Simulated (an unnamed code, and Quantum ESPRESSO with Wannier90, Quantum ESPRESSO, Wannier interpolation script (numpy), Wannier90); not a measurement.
# Do two codes agree on the Hall response of 1T BiSCl monolayer?

The same cell of 1T BiSCl monolayer goes through two programs. Which numbers are robust?

Method: PBE, plane waves, spinors with spin–orbit coupling; Wannier interpolation, in the unnamed code, and Quantum ESPRESSO with Wannier90.

## Step 1: The starting structure

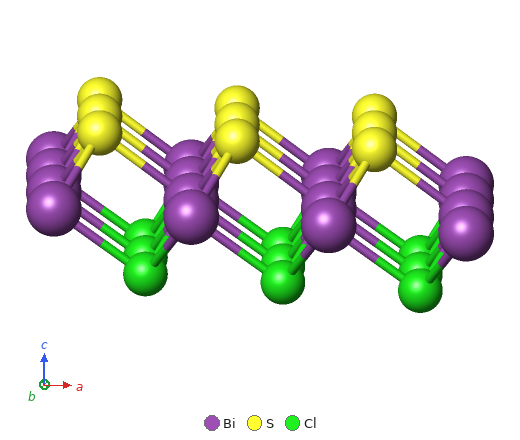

The cell as given, nearly edge on (bismuth purple, sulfur yellow, chlorine green). 3×3×1 cells are drawn. Some periodic images of atoms are drawn too.

The cell holds 3 atoms: 1 Bi, 1 S and 1 Cl. Its edges and angles: a = 3.451 Å, b = 3.451 Å, c = 15.900 Å, α = 90.0°, β = 90.0°, γ = 120.0°. own sheet built from covalent radii, 13 A of vacuum; start for a relaxation. Vacuum lies along c.

 

## Step 2: Coarse relaxation

The built sheet is only a guess, so atoms and in-plane cell are relaxed first, cheaply: no spin–orbit coupling and a coarse mesh. The height of the cell is held.

File input.yaml:

```yaml
crystal:
  lattice:
    - [3.45058, 0.0, 0.0]
    - [-1.72529, 2.98829, 0.0]
    - [0.0, 0.0, 15.9]
  atoms:
    - { symbol: Bi, position: [0.0, 0.0, 0.49895308] }
    - { symbol: S, position: [0.33333333, 0.66666667, 0.59178357] }
    - { symbol: Cl, position: [0.66666667, 0.33333333, 0.40926335] }
kpoints:
  mp_grid: { grid: [6, 6, 1] }
scf:
  occupations: { method: fermi_dirac, width: 0.05 }
  max_iter: 100
  lower_state_search: "off"
hamiltonian:
  xc: pbe
  pseudopotentials: { kind: paw, paw: { folder: soft_1 } }
relax:
  adjacent_minimum: "off"
  f_tol: 0.05
  max_steps: 40
  cell: { fix: [c, alpha, beta] }
```

The run is started by

```bash
> dft run input.yaml --threads 4 --pin off --max-ram 10240MiB --backend cpu --events-out ev --progress --plain --runs-dir out
```

Numbers of over 12 decimals in the logs are rounded to 6 here.

Log:

```text
Engine: dft, aarch64-unknown-linux-gnu
Pseudopotentials: kind: paw
Pseudopotential: Bi, paw, valence charge 15, recommended cutoff 420 eV (normal), soft_1/Bi.paw
Pseudopotential: S, paw, valence charge 6, recommended cutoff 420 eV (normal), soft_1/S.paw
Pseudopotential: Cl, paw, valence charge 7, recommended cutoff 420 eV (normal), soft_1/Cl.paw
Functional definition: PBE
[...]
F+E_penalty+E_count = -14382.74210659 eV   max|allowed force component| = 1.488e-2 eV/Å   (the final SCF, on the basis selected at the relaxed cell)
  cell:  # Å, volume = 227.5830 Å³
    - [4.065425, 2.2753846152807915e-17, 0]
    - [-2.032713, 3.520762, 0]
    - [0, 0, 15.9]
  atoms:
    - { symbol: Bi, position: [4.232494501961422e-18, 0, 0.507226] }
    - { symbol: S, position: [0.333333, 0.666667, 0.596587] }
    - { symbol: Cl, position: [0.666667, 0.333333, 0.396187] }
[key lines of the parts left out:]
SCF converged after 7 iterations
Free energy (F): -14382.742107 eV
Fermi energy:    -1.533649 eV
P = ⅓ Tr σ = 0.0169 GPa (0.169 kbar)
```

Elapsed: 6 s, on 4 threads of Arm Neoverse V2, shared host; peak memory 0.44 GiB; 21 s of CPU time.

Step by step:

```csv
step,energy less that of the first step (eV),largest force component (eV/Å),pressure (GPa),volume (Å³)
1,0.0000,7.0418,18.75,163.95
2,-2.2063,3.1953,10.11,171.67
3,-3.2767,1.0998,4.29,188.39
4,-3.6458,0.3793,1.70,206.10
5,-3.7510,0.1016,0.31,222.79
6,-3.7542,0.0232,0.01,225.34
7*,-3.7691,0.0236,0.12,225.34
8,-3.7704,0.0148,0.02,227.58
9*,-3.7704,0.0149,0.02,227.58
```

Relaxation steps marked * repeat the geometry before them on a plane-wave basis chosen anew for their cell, so energy and pressure can jump there.

The run keeps the 6 symmetry operations that it works with, so distortions that break them were not tested.

```csv
cell as run,before,after,change
a (Å),3.451,4.065,+17.8 %
b (Å),3.451,4.065,+17.8 %
```

The atoms that moved most (Å, along periodic axes as changes of fractional coordinates times the final cell, across vacuum about the mean position):

```csv
atom,dx,dy,dz,length
Cl3,0.000,0.000,-0.208,0.208
Bi1,0.000,0.000,0.132,0.132
S2,0.000,0.000,0.076,0.076
```

Final coordinates:

```
Bi S Cl
1.0
     4.06543    0.00000    0.00000
    -2.03271    3.52076    0.00000
     0.00000    0.00000   15.90000
Bi S Cl
1 1 1
Direct
  0.00000 0.00000 0.50723
  0.33333 0.66667 0.59659
  0.66667 0.33333 0.39619
```

## Step 3: Relaxation

A finer mesh and a tighter force limit finish the relaxation; a new start also renews the basis for the changed cell.

input.yaml, the sections that differ from step 2:

```yaml
crystal:
  lattice:
    - [4.0654253142, 0.0, 0.0]
    - [-2.0327126571, 3.5207615993, 0.0]
    - [0.0, 0.0, 15.9]
  atoms:
    - { symbol: Bi, position: [0.0, 0.0, 0.5072264254] }
    - { symbol: S, position: [0.3333333333, 0.6666666667, 0.5965865672] }
    - { symbol: Cl, position: [0.6666666667, 0.3333333333, 0.3961870074] }
kpoints:
  mp_grid: { grid: [7, 7, 1] }
relax:
  adjacent_minimum: "off"
  f_tol: 0.01
  max_steps: 60
  cell: { fix: [c, alpha, beta] }
# scf, hamiltonian: as in step 2
```

Log:

```text
[...]
Crystal: 3 atoms, lattice volume = 227.583 Å³
Basis set: ecut = 420 eV, 4409 PW (Γ), exchange–correlation on 60×60×216 points (8 copies of the dense FFT grid, shifted against one another)
Bands: 18, of which v1, the nominal top of the filled ones, is band 14 counted from 1 (13 counted from 0)
Symmetry: 6 space group operations
[...]
k-points: 8 of 49 (time reversal used)
[...]
-0.000000       0.000000       0.002098
  P = ⅓ Tr σ = 0.0023 GPa (0.023 kbar)
--- Relaxed structure (3 steps of the walk, 3 accepted, 1 SCFs on fresh bases) ---
[...]
cell:  # Å, volume = 227.8345 Å³
    - [4.067671, 0.0, 0]
    - [-2.033836, 3.522707, 0]
    - [0, 0, 15.9]
  atoms:
    - { symbol: Bi, position: [0, 0, 0.507151] }
    - { symbol: S, position: [0.333333, 0.666667, 0.596545] }
    - { symbol: Cl, position: [0.666667, 0.333333, 0.396305] }
[key lines of the parts left out:]
SCF converged after 7 iterations
Free energy (F): -14382.742881 eV
Fermi energy:    -1.534009 eV
```

Wall time 3.1 s (4 threads); peak memory 0.45 GiB.

Little changed from the start: no atom moved by 0.005 Å and no cell edge by 0.1 %.

The relaxations use PAW potentials, the runs below norm-conserving ones.

## Step 4: Self-consistent run, the unnamed code

Without spin–orbit coupling the spin Hall conductivity of a non-magnetic crystal vanishes, so the run uses two-component states. It also sets the energy scale for the windows of the Wannier step. A path through the zone is solved too, as a test for the model.

File input.yaml:

```yaml
crystal:
  lattice:
    - [4.0676712237, 0.0, 0.0]
    - [-2.0338356118, 3.5227066139, 0.0]
    - [0.0, 0.0, 15.9]
  atoms:
    - { symbol: Bi, position: [0.0, 0.0, 0.5071505339] }
    - { symbol: S, position: [0.3333333333, 0.6666666667, 0.59654461] }
    - { symbol: Cl, position: [0.6666666667, 0.3333333333, 0.3963048561] }
kpoints:
  mp_grid: { grid: [6, 6, 1] }
  band_path:
    path:
      - [0.0, 0.0, 0.0]
      - [0.5, 0.0, 0.0]
      - [0.3333333333, 0.3333333333, 0.0]
      - [0.0, 0.0, 0.0]
    npoints: 15
scf:
  occupations: { method: fermi_dirac, width: 0.05 }
  n_extra_bands: 8
  max_iter: 120
  lower_state_search: "off"
hamiltonian:
  xc: pbe
  pseudopotentials: { kind: nc_fr }
magnetization:
  noncollinear: true
  spin_orbit: true
basis:
  ecutwfc: 720.0
output:
  write_bands: true
  eigenvalues: true
checkpoint:
  write: ck
```

Log:

```text
Warning: basis.ecutwfc = 720 eV is below the records' recommended 897.975746 eV, and the density's cutoff is lower with it unless basis.ecutrho_ratio is high enough to keep the records' density cutoff: compare with a run at a higher cutoff
[...]
k-point 0: bands = [... 24 lower, -3.3473, -3.3473, -2.7867, -2.7867, -1.2165, -1.2165, 0.6549, 0.6549, ... 4 higher]
  k-point 1: bands = [... 24 lower, -3.5169, -3.5070, -2.5173, -2.5079, -0.7339, -0.5356, 0.9908, 1.0699, ... 4 higher]
  k-point 2: bands = [... 24 lower, -3.6301, -3.6182, -2.9065, -2.8272, -0.1785, -0.0694, 1.5126, 1.6541, ... 4 higher]
  k-point 6: bands = [... 24 lower, -3.6325, -3.5669, -2.7257, -2.7196, 0.5835, 0.7714, 1.8391, 2.2858, ... 4 higher]
[key lines of the parts left out:]
SCF converged after 9 iterations
Magnetization: |M| = 0.0000 μB,  M = (+0.0000, +0.0000, +0.0000) μB
Free energy (F): -2969.866427 eV
Fermi energy:    -1.809855 eV
```

The job ended after 34 s (4 threads; peak memory 1.5 GiB).

Numbers from this step:

* Fermi energy: -1.810 eV
* gap, the smaller of mesh and path: 1.227 eV

The run, held to time reversal, converged; its Fermi energy lies at -1.81 eV on this program's zero.

The cutoff lies under the one recommended for these potentials, to save time; total energies need not be converged at it.

## Step 5: Topological invariants

The run restarts from the converged density, follows the filled states over planes of the zone, and reads parities where the symmetry of the state allows it.

input.yaml, the sections that differ from step 4:

```yaml
kpoints:
  mp_grid: { grid: [6, 6, 1] }
checkpoint:
  read: ck
output:
  topological_invariants: true
# crystal, scf, hamiltonian, magnetization, basis: as in step 4
```

Log:

```text
[...]
Crystal: 3 atoms, lattice volume = 227.834 Å³
Basis set: ecut = 720 eV, 9963 PW (Γ)
Bands: 36, of which v1, the nominal top of the filled ones, is band 28 counted from 1 (27 counted from 0)
Symmetry: 6 space group operations + 6 with time reversal
[...]
k-points: 7 of 36 (time reversal used)
[...]
--- Topological invariants of the lowest 28 bands, as many as the electrons (of this functional, at the state reached) ---
  two sampled axes: the sheet's index is ν = 0
  bands 28 and 29 are separated throughout the plane, as estimated from the states at the SCF's k-points
  smallest direct gap kept (no minimum is searched for): 1.4345 eV, known to 7.7e-4 eV, at k = (0.0417, 0.0417, 0.0000) in reciprocal vectors
  plane       ν
  k3 = 0      0
[key lines of the parts left out:]
Converged-ψ floor refinement (derivative, response, wavefunction or occupation consumer): ⟨swp⟩=6.6  Hψ=2019  notcnv=0
SCF converged after 3 iterations
Magnetization: |M| = 0.0000 μB,  M = (+0.0000, +0.0000, +0.0000) μB
Free energy (F): -2969.866427 eV
Fermi energy:    -1.809850 eV
```

Elapsed: 25 s, on 4 threads; peak memory 1.4 GiB.

Planes of the zone:

```csv
normal,place,result
b3,centre,ν = 0
```

The Z₂ index is 0: no edge states are protected by time reversal.

## Step 6: Overlaps and projections

Hall sums need up to millions of k-points, far too many to solve directly. Wannier functions carry the Hamiltonian from a coarse mesh to any point. States in the frozen window are kept exactly on the mesh, and the wide outer window gives the s and p orbitals states to project on.

Trial orbitals: Bi 6s, Bi 6p, S 3s, S 3p, Cl 3s and Cl 3p (24 spinor functions). The windows are counted from -1.86 eV, midway between the highest filled and the lowest empty state of the run before: outer to 10.0 eV above it, frozen to 3.0 eV.

Edit input.yaml of step 5 so:

```diff
@@ -26,3 +26,14 @@
   read: ck
+  post_process_only: true
 output:
-  topological_invariants: true
+  wannier:
+    kmesh: [4, 4, 1]
+    projections:
+      - { species: Bi, l: s, shell: 6 }
+      - { species: Bi, l: p, shell: 6 }
+      - { species: S, l: s, shell: 3 }
+      - { species: S, l: p, shell: 3 }
+      - { species: Cl, l: s, shell: 3 }
+      - { species: Cl, l: p, shell: 3 }
+    seedname: w
+    disentanglement: { window: [-16.85, 8.14], frozen_window: [-16.85, 1.18] }
```

Log:

```text
[...]
Crystal: 3 atoms, lattice volume = 227.834 Å³
Basis set: ecut = 720 eV, 9963 PW (Γ)
Bands: 36, of which v1, the nominal top of the filled ones, is band 28 counted from 1 (27 counted from 0)
Symmetry: 6 space group operations + 6 with time reversal
[...]
k-points: 7 of 36 (time reversal used)
Projection manifold: j_resolved (fully-relativistic pseudo-atomic orbitals)
[...]
--- Band table (eV; the first three rows and the last of 7) ---
  k-point 0: bands = [... 24 lower, -3.3473, -3.3473, -2.7867, -2.7867, -1.2165, -1.2165, 0.6549, 0.6549, ... 4 higher]
  k-point 1: bands = [... 24 lower, -3.5169, -3.5070, -2.5173, -2.5079, -0.7339, -0.5356, 0.9908, 1.0699, ... 4 higher]
  k-point 2: bands = [... 24 lower, -3.6301, -3.6182, -2.9065, -2.8272, -0.1785, -0.0694, 1.5126, 1.6541, ... 4 higher]
  k-point 6: bands = [... 24 lower, -3.6325, -3.5669, -2.7257, -2.7196, 0.5835, 0.7714, 1.8391, 2.2858, ... 4 higher]
[key lines of the parts left out:]
Magnetization: |M| = 0.0000 μB,  M = (+0.0000, +0.0000, +0.0000) μB
Free energy (F): -2969.866427 eV
Fermi energy:    -1.809855 eV
```

The job ended after 31 s (4 threads; peak memory 1.3 GiB; 2 min of CPU time).

The run warns that some states missed the solver's threshold; the test on the path below shows whether that reached the model.

The run wrote the overlaps, projections and energies for the next step.

## Step 7: Interpolation on dense meshes

The spin Berry curvature peaks sharply where spin–orbit coupling splits states near the Fermi energy, so the sum is repeated on finer meshes, and a temperature smooths the occupation step.

A script picks the subspace from the projections, lowers the spread by a short descent, and takes spin and orbital operators from the orthonormalised projections. Pairs of states closer than 0.02 eV are damped in the spin and orbital sums (the key broadening serves the optics alone). Meshes are rounded to multiples of the Wannier mesh, and the results are averaged over the point group, which imposes its zeros and equalities. The tops of the windows are set anew from the energies on the Wannier mesh. The cell holds 15.9 Å along the normal, vacuum included. Logs give S/cm of that cell; tables and results give the sheet's conductance, and components with a current or field along the normal have no meaning.

File berry.in:

```
seed = w
model = projections
fermi_energy = -1.86325
temperature = 300
threads = 4
meshes = 48 48 1  100 100 1  148 148 1
reduce_mesh = true
outer_window = -16.85 8.04
frozen_window = -16.85 1.44
subspace_iterations = 15
spread_steps = 150
start = atomic
broadening = 0.1
plane = -0.5 -0.5 -0.0  1 0 0  0 1 0
plane_points = 61
bands_file = bands.tsv
path = 0 0 0  0.5 0 0  0.33333333 0.33333333 0  0 0 0
check_window = 2.11
```

The run is started by

```bash
> python berry.py berry.in
```

Log:

```text
Wannier interpolation of Berry-phase quantities

 bands 52, functions 24, k-points 16 (4 4 1), neighbours 8
 states in the outer window: 38 to 40; frozen: 20 to 22
 subspace: Omega_I = 25.9932 A^2 after 15 iterations; least singular value of the projections 6.33e-01; spread descent 150 steps; share on the trial orbitals 0.9952
 total spread 32.6812 A^2
   n      centre (A)                     spread (A^2)
   1   -0.0496    0.4885    7.6415     1.7767
   2   -0.0998    0.4841    7.6454     1.7829
   3   -0.0220    0.0985    8.7135     1.7492
   4   -0.0438    0.0967    8.7109     1.7561
   5    0.0920    0.0589    8.0593     2.5696
   6    0.1841    0.0639    8.0566     2.5360
[...]
sums are averaged over 12 operations of the point group (6 with time reversal)

 bands on the path within 2.11 eV of the Fermi level: miss against the run's own, r.m.s. 13.2 meV, largest 47 meV (655 levels)
 model ready after 2 s

 anomalous Hall conductivity at the Fermi level (S/cm)
   mesh            T = 0: yz          zx          xy    |  T: yz          zx          xy       seconds   points summed
   48   48    1          0.0         0.0         0.0  |         0.0         0.0         0.0       0.6      2304
  100  100    1          0.0         0.0         0.0  |         0.0         0.0         0.0       0.3      1040
  148  148    1          0.0         0.0         0.0  |         0.0         0.0         0.0       0.6      2128
 mesh 48 48 1: spin Hall z:xy x:yz y:zx      -3.3      -0.7       1.1; orbital      33.3      42.5      43.8; Nernst   0.000   0.000   0.000
 mesh 100 100 1: spin Hall z:xy x:yz y:zx      -3.4      -0.7       1.0; orbital      33.4      42.5      44.0; Nernst   0.000   0.000   0.000
 mesh 148 148 1: spin Hall z:xy x:yz y:zx      -3.4      -0.7       1.0; orbital      33.4      42.5      44.0; Nernst   0.000   0.000   0.000
 largest part removed by the averaging on the shifted mesh 48 48 1 (noise of model and mesh): ahc 0, shc 0, ohc 3

 at the Fermi level, T = 300 K: states below 18.000, density of states 0.000 /eV a cell
[...]
plasma energies xx yy zz (eV):    0.000    0.000    0.000
[...]
spin Hall conductivity ((hbar/e) S/cm); rows current, columns field
   x         0.8        0.0        0.0
             0.0       -0.8       -0.7
             0.0       -1.0        0.0
   y         0.0       -0.8        0.7
            -0.8        0.0        0.0
             1.0        0.0        0.0
   z         0.0       -3.4        0.0
             3.4        0.0        0.0
             0.0        0.0        0.0
 orbital (atom-centred) Hall conductivity ((hbar/e) S/cm); rows current, columns field
   x        -2.0        0.0        0.0
             0.0        2.0       42.5
             0.0      -44.0        0.0
   y         0.0        2.0      -42.5
             2.0        0.0        0.0
            44.0        0.0        0.0
   z         0.0       33.4        0.0
           -33.4        0.0        0.0
             0.0        0.0        0.0
[...]
curvature map on 61 x 61 points: largest |Omega| x y z (A^2)        1.7        1.8        2.7

 done after 4 s
```

The job ended after 4.7 s (4 threads; peak memory 0.11 GiB; 8.9 s of CPU time).

The model follows the run's bands within 2.11 eV of the Fermi energy to 13 meV r.m.s. and 47 meV at worst, inside the 50 and 400 meV that were set as limits.

On the meshes from coarse to fine the spin Hall component z:xy at 300 K reads -0.014, -0.014 and -0.014 (hbar/e) e²/h. The value is small.

T = 300 K, mesh [148, 148, 1]. The spin Hall conductivity, z:xy by shift of the Fermi energy, zero at the neutral filling:

```csv
shift of the Fermi energy (eV),"spin Hall conductivity, z:xy ((hbar/e) e²/h)"
-1.4,0.0140
-1.2,-0.537
-1.0,-0.611
-0.8,-0.039
-0.6,0.213
-0.4,-0.014
-0.2,-0.014
0.0,-0.014
0.2,-0.014
0.4,-0.014
0.6,-0.0660
0.8,-0.205
1.0,-0.117
1.2,0.0270
1.4,0.250
```

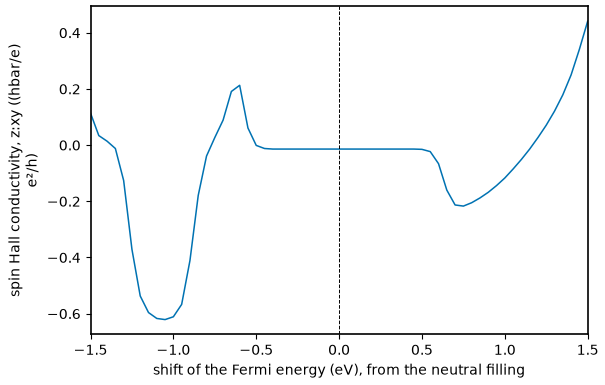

Spin Hall conductivity, z:xy against shift of the Fermi energy.

## Step 8: SCF on spinors, Quantum ESPRESSO

The second program starts from the same cell.

File scf.in:

```
&control
  calculation = 'scf', prefix = 'w', outdir = './tmp', pseudo_dir = './pseudo'
/
&system
  ibrav = 0, nat = 3, ntyp = 3
  ecutwfc = 56
  occupations = 'smearing', smearing = 'fd', degauss = 0.003675
  nbnd = 37
  noncolin = .true., lspinorb = .true.
/
&electrons
  conv_thr = 1e-09, mixing_beta = 0.4, mixing_mode = 'plain', electron_maxstep = 100
/
CELL_PARAMETERS angstrom
 4.06767122 0.00000000 -0.00000000
 -2.03383561 3.52270661 0.00000000
 -0.00000000 0.00000000 15.90000000
ATOMIC_SPECIES
 Bi 1.0 Bi.upf
 S 1.0 S.upf
 Cl 1.0 Cl.upf
ATOMIC_POSITIONS crystal
 Bi 0.00000000 0.00000000 0.50715053
 S 0.33333333 0.66666667 0.59654461
 Cl 0.66666667 0.33333333 0.39630486
K_POINTS automatic
 6 6 1 0 0 0
```

The run is started by

```bash
> OMP_NUM_THREADS=1 mpirun -n 4 pw.x -nk 4 -in scf.in > scf.out
```

Log:

```text
[excerpt: banner, timings and solver notes left out]
Program PWSCF v.7.5 starts
     bravais-lattice index     =            0
     lattice parameter (alat)  =       7.6868  a.u.
     unit-cell volume          =    1537.5032 (a.u.)^3
     number of atoms/cell      =            3
     number of atomic types    =            3
     number of electrons       =        28.00
     number of Kohn-Sham states=           37
[...]
Called by electrons:
     Called by c_bands:
     Called by *egterg:
     Called by h_psi:
     General routines
     Parallel routines
=------------------------------------------------------------------------------=
   JOB DONE.
=------------------------------------------------------------------------------=
=------------------------------------------------------------------------------=
   JOB DONE.
=------------------------------------------------------------------------------=
[key lines of the parts left out:]
!    total energy              =    -218.78206586 Ry
the Fermi energy is    -1.8077 ev
convergence has been achieved in  12 iterations
```

Hardware: 4 MPI ranks.

This step gave:

* Fermi energy: -1.808 eV

The run, held to time reversal, converged; its Fermi energy lies at -1.81 eV on this program's zero.

(Continued in part 2 of 2.)

[Logs and program files are shortened in this print: banners, set-up blocks, solver, clock and traceback lines can be left out without a mark of their own.]

[Logs are printed without paths, hosts, clocks, repeated set-up lines and the standing remarks that a program may print on its own settings, such as how far it seeks lower states.]

[Hosts, paths, dates, database ids (printed as entryN), source tags and the programs' standing remarks are cut or masked in the printed files.]

[Where a cell is said to come from a database of computed structures, the database is the Materials Project.]

[Lattice constants of own cells that a recipe calls measured were typed without a cited source.]
